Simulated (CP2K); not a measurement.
# Beta-propiolactone: bond lengths and angles

Beta-propiolactone (C₃H₄O₂), its geometry optimised with PBE in CP2K. Hydrogen atoms carry no label.

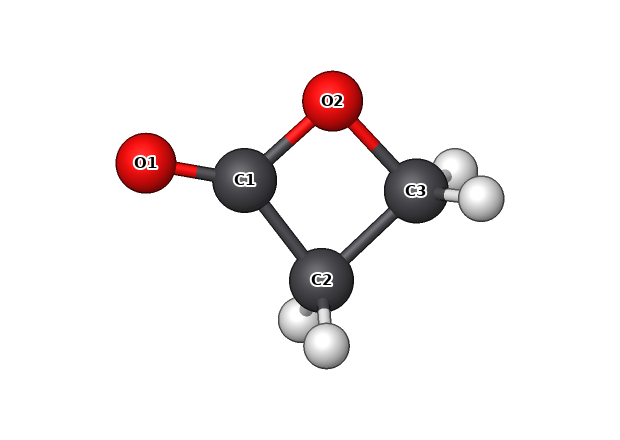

All atoms other than hydrogen lie in one plane, to within 0.01 Å. Among the bonds without hydrogen the shortest is an O–C bond with 1.202 Å, the longest a C–C bond with 1.534 Å.

| bond | length (Å) |
| --- | --- |
| O1–C1 | 1.202 |
| C1–C2 | 1.528 |
| C1–O2 | 1.394 |
| C2–C3 | 1.534 |
| C3–O2 | 1.491 |

```
   angle  degrees
O1–C1–C2    138.5
O1–C1–O2    127.2
C2–C1–O2     94.3
C1–C2–C3     84.4
C2–C3–O2     90.3
C1–O2–C3     90.9
```

Run time: 1.8 min on 4 threads of Arm Neoverse V1, shared host (CP2K, relaxation, PBE, C3H4O2, 9 atoms, basis TZV2P-MOLOPT).
